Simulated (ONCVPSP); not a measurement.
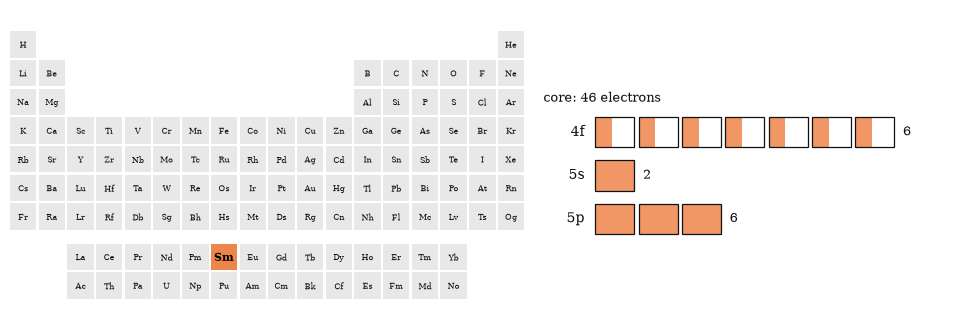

Fig. 1: Left, the place of samarium in the periodic table; right, the valence shells of the reference configuration: a box for each of the 2l + 1 orbitals, shaded by the share of the shell that is filled, with the electron count at the right.

**Pseudopotential generation, with input and output: Sm**

Samarium (Sm, Z = 62), core [Kr] 4d10, reference valence 4f6 5s2 5p6 (an ion of charge +2), valence charge 16. Computed at this level: ONCV potential, PBEsol, scalar-relativistic, made with ONCVPSP 4.0.1.

### The input
```
# ATOM AND REFERENCE CONFIGURATION
# atsym  z   nc   nv     iexc    psfile
  Sm 62.00    9    3  -116133      upf
#
#   n    l    f
    1    0    2.00
    2    0    2.00
    2    1    6.00
    3    0    2.00
    3    1    6.00
    3    2   10.00
    4    0    2.00
    4    1    6.00
    4    2   10.00
    4    3    6.00
    5    0    2.00
    5    1    6.00
#
# PSEUDOPOTENTIAL AND OPTIMIZATION
# lmax
    3
#
#   l,   rc,      ep,       ncon, nbas, qcut
    0    1.90    0.00    3    7    5.40
    1    1.80    0.00    4    9    3.60
    2    1.80    0.08    4    8    5.50
    3    0.90    0.00    4    8   22.80
#
# LOCAL POTENTIAL
# lloc, lpopt,  rc(5),   dvloc0
    4    4    0.65    0.00
#
# VANDERBILT-KLEINMAN-BYLANDER PROJECTORs
# l, nproj, debl
    0    1    2.80
    1    2    0.90
    2    2    2.80
    3    1    2.00
#
# MODEL CORE CHARGE
# icmod, fcfact, rcfact
    2    0.20    1.10
#
# LOG DERIVATIVE ANALYSIS
# epsh1, epsh2, depsh
   -4.00    5.00    0.02
#
# OUTPUT GRID
# rlmax, drl
    6.00    0.01
#
# TEST CONFIGURATIONS
# ncnf
    4
# nvcnf
#   n    l    f
    4
    4    3    6.00
    5    0    2.00
    5    1    6.00
    6    0    2.00
#
    4
    4    3    6.00
    5    0    2.00
    5    1    6.00
    6    0    1.00
#
    3
    4    3    5.00
    5    0    2.00
    5    1    6.00
#
    4
    4    3    5.00
    5    0    2.00
    5    1    6.00
    6    0    2.00
#
```

Launched with:
```bash
oncvpsp.x < Sm.dat > Sm.out
```

### Output (extracts)
```
ONCVPSP  (Optimized Norm-Conservinng Vanderbilt PSeudopotential)
scalar-relativistic version 4.0.1

#   n    l    f        energy (Ha)
    1    0    2.00    -1.7152203E+03
    2    0    2.00    -2.8070130E+02
    2    1    6.00    -2.5047263E+02
    3    0    2.00    -6.1868916E+01
    3    1    6.00    -5.2420801E+01
    3    2   10.00    -3.9626219E+01
    4    0    2.00    -1.2673412E+01
    4    1    6.00    -9.5688100E+00
    4    2   10.00    -5.2149939E+00
    4    3    6.00    -5.7832354E-01
    5    0    2.00    -2.0830063E+00
    5    1    6.00    -1.3432439E+00

Reference configufation results
  iterations    30
  all-electron total energy (Ha)   -1.04229120D+04

Begin loop to  construct optimized pseudo wave functions
and semi-local pseudopoentials for all angular momenta

Calculating optimized projector #   1

 for l=   0

    Fraction of norm inside rc  0.857673
    Optimizing pswf for qcut=   5.40 a_B^-1,  ecut=  14.56 Ha
    Residual kinetic energy error=  4.20D-05 Ha

    Energy error per electron        Cutoff
         Ha          eV             Ha
         0.01000     0.27211        8.66
         0.00100     0.02721       11.39
         0.00010     0.00272       13.90
         0.00001     0.00027       39.19

WARNING wellstate: negative energy specified for n= 6 l=  1
WARNING scattering state with energy  0.25000000
WARNING will be used for the first projector

   Wellstate for l =  1  n =  7
     eigenvalue =   0.2500
     asymptotic potential =   0.7500
     half-point radius =  5.8977

Calculating optimized projector #   1

 for l=   1

    Fraction of norm inside rc  0.651886
    Optimizing pswf for qcut=   3.60 a_B^-1,  ecut=   6.49 Ha
    Residual kinetic energy error=  3.65D-03 Ha

    Energy error per electron        Cutoff
         Ha          eV             Ha
         0.01000     0.27211        4.67
         0.00100     0.02721       34.67
         0.00010     0.00272       81.61
         0.00001     0.00027      102.23

Calculating optimized projector #   2

 for l=   1

    Fraction of norm inside rc  0.053497
    Optimizing pswf for qcut=   3.60 a_B^-1,  ecut=   6.49 Ha
    Residual kinetic energy error=  1.35D-03 Ha

    Energy error per electron        Cutoff
         Ha          eV             Ha
         0.01000     0.27211        4.18
         0.00100     0.02721        8.86
         0.00010     0.00272       23.84
         0.00001     0.00027       63.15

WARNING wellstate: moderately localized bound state found for n= 5 l=  2
WARNING scattering state with energy  0.05000000
WARNING will be used for the first projector

   Wellstate for l =  2  n =  6
     eigenvalue =   0.0500
     asymptotic potential =   0.5500
     half-point radius =  5.4198

   Wellstate for l =  2  n =  7
     eigenvalue =   2.8500
     asymptotic potential =   3.3500
     half-point radius =  3.1193

Calculating optimized projector #   1

 for l=   2

    Fraction of norm inside rc  0.114395
    Optimizing pswf for qcut=   5.51 a_B^-1,  ecut=  15.17 Ha
    Residual kinetic energy error=  1.83D-05 Ha

    Energy error per electron        Cutoff
         Ha          eV             Ha
         0.01000     0.27211        5.22
         0.00100     0.02721        7.18
         0.00010     0.00272        9.35
         0.00001     0.00027       21.10

Calculating optimized projector #   2

 for l=   2

    Fraction of norm inside rc  0.086449
    Optimizing pswf for qcut=   5.51 a_B^-1,  ecut=  15.17 Ha
    Residual kinetic energy error=  1.34D-04 Ha

    Energy error per electron        Cutoff
         Ha          eV             Ha
         0.01000     0.27211        8.19
         0.00100     0.02721        9.66
         0.00010     0.00272       25.81
         0.00001     0.00027       91.73

Calculating optimized projector #   1

 for l=   3

    Fraction of norm inside rc  0.545789
    Optimizing pswf for qcut=  22.79 a_B^-1,  ecut= 259.79 Ha
    Residual kinetic energy error=  3.60D-07 Ha

    Energy error per electron        Cutoff
         Ha          eV             Ha
         0.01000     0.27211      150.90
         0.00100     0.02721      178.08
         0.00010     0.00272      200.95
         0.00001     0.00027      219.19

Construct Vanderbilt / Kleinmman-Bylander projectors

B matrix Hermiticity error, ll=   1
   1   2   -1.2176E-04

  Orthonormal projector coefficients  1.5975E+01  2.1052E+00

B matrix Hermiticity error, ll=   2
   1   2    1.3708E-04

  Orthonormal projector coefficients  1.0087E+01  8.2193E-01

Model core correction analysis
  based on d2Exc/dn_idn_j

d2excae - all-electron derivatives

   -1.817017D-02   -1.300432D-02   -1.027438D-02
   -1.300403D-02   -2.492976D-02   -2.202948D-02
   -1.027413D-02   -2.202944D-02   -2.264551D-02

d2excps - pseudofunction derivatives with no core correction

   -4.769617D-02   -2.119460D-02   -1.480440D-02
   -2.119492D-02   -2.665371D-02   -2.316874D-02
   -1.480454D-02   -2.316880D-02   -2.325224D-02

rms 2nd derivative error    1.081634E-02

amplitude prefactor, scale prefactor
    6.4705    1.2343

d2excps - pseudofunction derivatives with core correction

   -2.952698D-02   -1.576938D-02   -1.185501D-02
   -1.576920D-02   -2.327912D-02   -2.115615D-02
   -1.185479D-02   -2.115606D-02   -2.211607D-02

rms 2nd derivative error    4.133819E-03

Pseudoatom total energy  -80.901607

Diagnostic tests using Vanderbilt-Kleinman-Bylander pseudopotentials
  1 or more projectors used as specified by nproj input data

   l    rcore       rmatch      e in        delta e   norm test  slope test

   0   1.9019647   1.9597124  -2.0830063   0.0000322   1.0000039   1.0000286

   1   1.8022732   1.8569941  -1.3432439  -0.0000055   1.0000986   1.0001158
   1   1.8022732   1.8569941   0.2500000   0.0000023   1.0002737   1.0002737

   2   1.8022732   1.8569941   0.0500000   0.0000099   1.0001129   1.0001129
   2   1.8022732   1.8569941   2.8500000   0.0000042   1.0008975   1.0008975

   3   0.9004402   0.9277795  -0.5783235   0.0001447   1.0000431   0.9999081

 Testing for bound ghosts
   n   l    E NL Schr. Eq   E Basis Diag.   E Cutoff

       0                      -18.789395     35.29  WARNING - GHOST(-)
   1   0       -2.082974       -2.082951     35.29

       1                       -5.411190    121.58  WARNING - GHOST(-)
   2   1       -1.343249       -1.343084    121.58

   3   2       -0.498601       -0.485164    106.01

   4   3       -0.578179       -0.544777    364.48

 Testing for highly-localized positive-energy ghosts
       l    <radius>/rc     E Basis Diag.   E Cutoff

       2        0.291468        3.370051    106.01  WARNING - GHOST(+)

Test configuration 0

   n   l     f        eae           eps        diff
   1   0  2.0000-1715.22033636
   2   0  2.0000 -280.70129655
   2   1  6.0000 -250.47262991
   3   0  2.0000  -61.86891563
   3   1  6.0000  -52.42080051
   3   2 10.0000  -39.62621867
   4   0  2.0000  -12.67341177
   4   1  6.0000   -9.56881002
   4   2 10.0000   -5.21499389
   4   3  6.0000   -0.57832354   -0.57817885    1.45D-04
   5   0  2.0000   -2.08300635   -2.08297418    3.22D-05
   5   1  6.0000   -1.34324387   -1.34324940   -5.53D-06

    Total energies and differences
      AE_ref= -1.04229120D+04  AE_tst= -1.04229120D+04  dif=  0.00D+00
      PS_ref= -8.09016074D+01  PS_tst= -8.09016074D+01  dif=  1.42D-13
      PSP excitation error= -1.42D-13

Test configuration 1

psatom: WARNING lschvkbb convergence error n,l,iter=   2   0   2
ea(ii),et,emin,emax -5.000888E-01 -5.500977E-01 -5.500977E-01 -5.500977E-01
run_config: WARNING for fully non-local PS atom, stg. 2
 WARNING no output for configuration 2

Test configuration 2

psatom: WARNING lschvkbb convergence error n,l,iter=   2   0   2
ea(ii),et,emin,emax -5.000888E-01 -5.500977E-01 -5.500977E-01 -5.500977E-01
run_config: WARNING for fully non-local PS atom, stg. 2
 WARNING no output for configuration 3

Test configuration 3

   n   l     f        eae           eps        diff
   1   0  2.0000-1715.86500114
   2   0  2.0000 -281.36787439
   2   1  6.0000 -251.13600658
   3   0  2.0000  -62.56475659
   3   1  6.0000  -53.11597254
   3   2 10.0000  -40.31879480
   4   0  2.0000  -13.35121321
   4   1  6.0000  -10.24066758
   4   2 10.0000   -5.87641878
   4   3  5.0000   -1.19326438   -1.19753569   -4.27D-03
   5   0  2.0000   -2.61407021   -2.61627725   -2.21D-03
   5   1  6.0000   -1.83856019   -1.83668673    1.87D-03

    Total energies and differences
      AE_ref= -1.04229120D+04  AE_tst= -1.04220343D+04  dif=  8.78D-01
      PS_ref= -8.09016074D+01  PS_tst= -8.00236603D+01  dif=  8.78D-01
      PSP excitation error= -2.78D-04

Test configuration 4

psatom: WARNING lschvkbb convergence error n,l,iter=   2   0   2
ea(ii),et,emin,emax -7.996965E-01 -8.796661E-01 -8.796661E-01 -8.796661E-01
run_config: WARNING for fully non-local PS atom, stg. 2
 WARNING no output for configuration 5
```

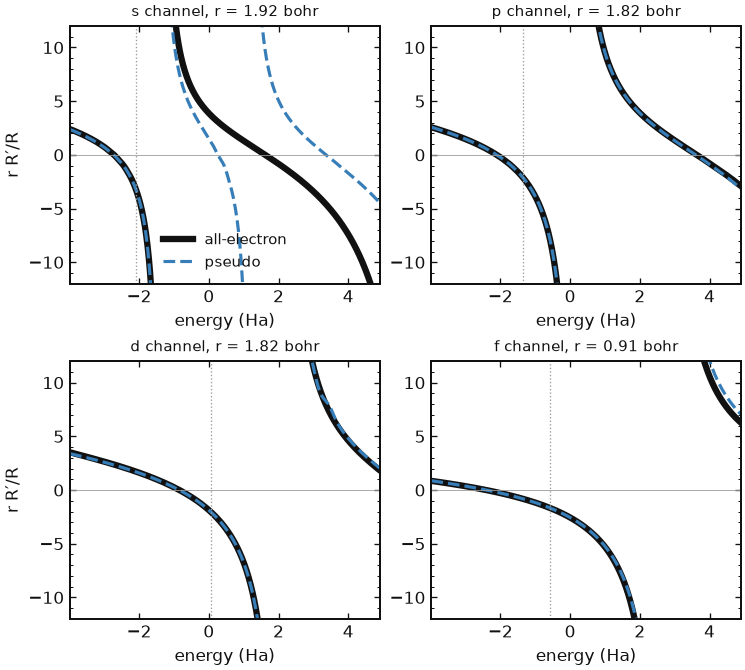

Fig. 2: Logarithmic derivatives r R′/R at the test radius against energy, all-electron atom (solid) and pseudo-atom (dashed). Here R(r) is the radial function. The dotted line marks the reference energy of the channel.

- Poles, where the radial function vanishes at the test radius: s: all-electron at -1.4 Ha, pseudo at -1.4 and 1.2 Ha; p: all-electron at 0.1 Ha, pseudo at 0.1 Ha; d: all-electron at 2.1 Ha, pseudo at 2.1 Ha; f: all-electron at 2.8 Ha, pseudo at 2.8 Ha.
- Zeros of the logarithmic derivative: s: all-electron -2.7 and 1.6 Ha, pseudo -2.7, 0.3 and 3.4 Ha; p: all-electron -2.1 and 3.6 Ha, pseudo -2.1 and 3.6 Ha; d: all-electron -0.8 Ha, pseudo -0.8 Ha; f: all-electron -2.4 Ha, pseudo -2.4 Ha. The potential isn't sound: its ghost test gives GHOST(-) flagged for s at -511.3 eV, p at -147.2 eV; GHOST(+) flagged for d at 91.7 eV.

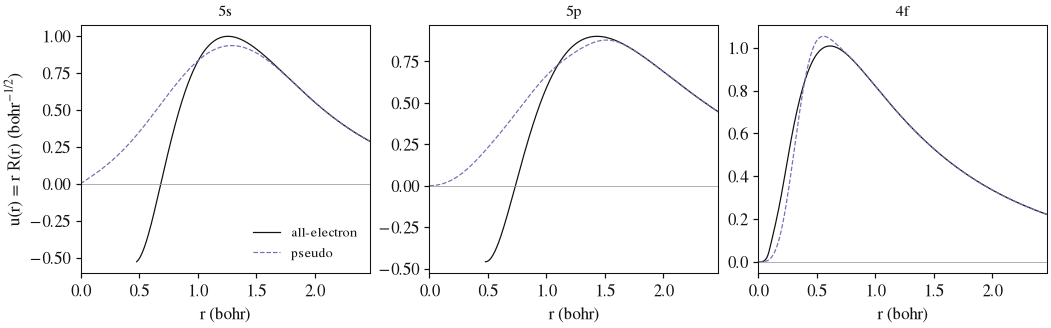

Fig. 3: Partial waves u(r) = r R(r), all-electron (solid) and pseudo (dashed). The innermost oscillations of some all-electron curves aren't drawn. Reference configuration 4f6 5s2 5p6.

- Matching radii: 5s at 1.90 bohr; 5p at 1.80 bohr; 4f at 0.90 bohr. The curves merge smoothly, so the plot gives these only roughly.
- Nodes of the pseudo-waves: 5s has no node; 5p has no node; 4f has no node.
- Cutoffs needed: 178 Ha (loose) and 201 Ha (tight), as the cutoffs at which the residual kinetic energy of the hardest occupied pseudo-wave falls to 1 and 0.1 mHa per electron.

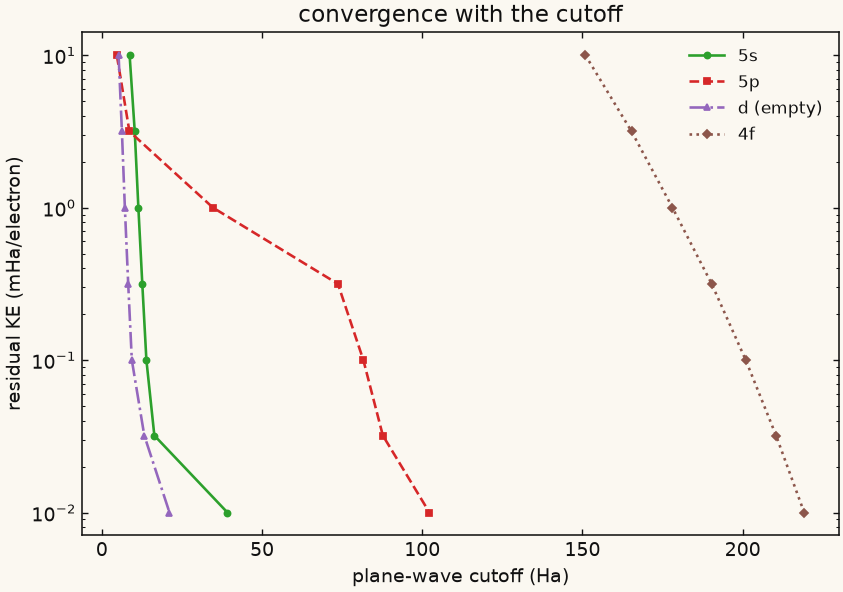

Fig. 4: Residual kinetic energy of the pseudo-waves (the first of each channel, and further valence shells) beyond the plane-wave cutoff, as the generator prints it.

- Hardest wave at 1 mHa per electron: 4f, with rc = 0.90 bohr and qcut = 22.8 1/bohr. The optimisation minimises, but can't always remove, the kinetic energy above qcut²/2 = 259.9 Ha, and a larger rc would as a rule soften the wave at some cost in transferability.
- Cutoffs for the occupied states: 178 Ha for 1 mHa and 201 Ha for 0.1 mHa per electron. The first is set by 4f.
- Cutoffs for 1 mHa per electron: 4f: 178 Ha; 5p: 35 Ha; 5s: 11 Ha; d (empty): 7.2 Ha.

### Summary

- outcome: generated, with a ghost state
- cutoffs needed: 178 Ha and 201 Ha (the cutoffs at which the residual kinetic energy of the hardest occupied pseudo-wave falls to 1 and 0.1 mHa per electron)
- ghost test: GHOST(-) flagged for s at -511.3 eV, p at -147.2 eV; GHOST(+) flagged for d at 91.7 eV
- configuration tests: 3 of 4 tests not solved
- rms error of d²Exc/dni dnj: 10.82 mHa without and 4.13 mHa with the model core
- largest excitation error among the tests solved: -7.6 meV (all-electron minus pseudo) for 4f5 5s2 5p6
- clearest signs, in the scattering phases, of states that the all-electron atom lacks: s near 1.2 Ha
- range over which the phases arctan(r R′/R) at the test radius agree within 0.05 rad (a looser test near the poles than one of phase shifts): s: up to about -0.6 Ha; p: up to about 3.5 Ha; d: up to about 3.3 Ha; f: over the whole range computed
- hardware: 1 CPU thread, shared host
- wall time: 4.9 s

### Remarks

The potential has a bound ghost state, so it can't be used as it stands. Warnings of the program, in the generation or the tests: wellstate: moderately localized bound state found for n= 5 l= 2.
